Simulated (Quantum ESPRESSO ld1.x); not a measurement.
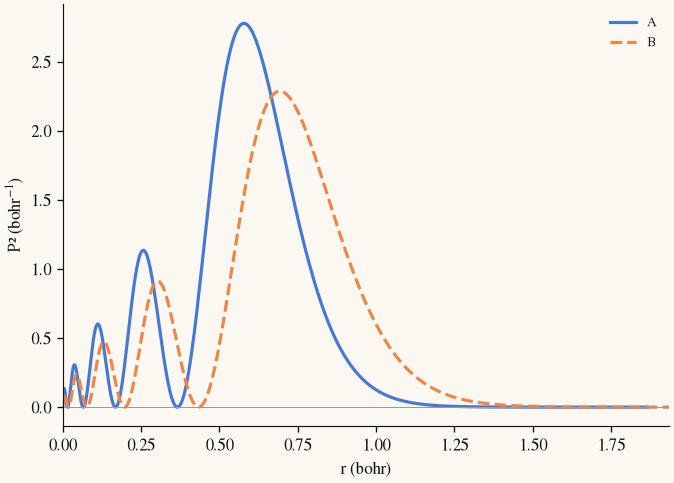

Two nuclei with the same 50 electrons, [Kr] 4d10 5s2 5p2 (high spin), were computed: Ac³⁹⁺; Hg³⁰⁺. Level of theory: scalar-relativistic Kohn-Sham, LDA (Slater exchange, Perdew-Wang correlation), spin-polarised, spherical densities, point nucleus. Computed with Quantum ESPRESSO ld1.x 7.5.

The plot shows P² of the 5s down orbital in both runs (large components where relativistic).

Which curve belongs to which run?

Answer. A is Ac³⁹⁺ (⟨r⟩ = 0.572 bohr, eigenvalue −1437 eV); B is Hg³⁰⁺ (⟨r⟩ = 0.691 bohr, eigenvalue −923.7 eV). The larger nuclear charge pulls the orbital in.

Run times: of two timed runs behind this, the shorter needed 0.81 s of wall time and the longer 0.85 s, on one thread (processor not recorded).
